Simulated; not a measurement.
# Where the states of liquid mixture of thiophene and H₂O at 300 K lie

Liquid mixture of thiophene and H₂O at 300 K. The cell, 210 atoms, is a snapshot of molecular dynamics with a classical force field. Calculated with the PBE functional (a plane-wave cutoff of 420 eV and the Γ point alone). The curves show what each element contributes.

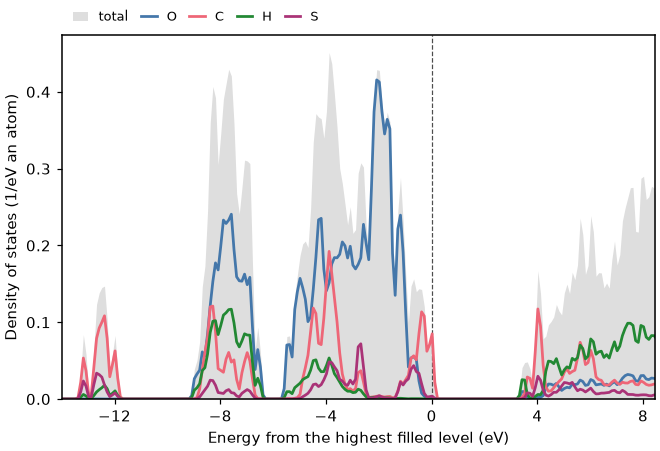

The gap between the highest filled and the lowest empty level is 3.5 eV. Only the Γ point was run; other k-points may narrow this a little. The uppermost 1.5 eV of filled states are mostly O p (about 55 %), then C p (35 %). Above the gap the curves fall short of the total, since atomic orbitals describe the empty states only in part. PBE as a rule gives too small a gap. This cell is one sample of the disorder; single levels at the edges of the gap, and with them its width, differ from sample to sample.

The run (SCF and DOS, PBE+D4, H64C12S3O26, 210 atoms, k-mesh 1×1×1, cutoff 420 eV) took 21 s on 8 threads of AMD EPYC 7R13 (Zen 3), shared host.
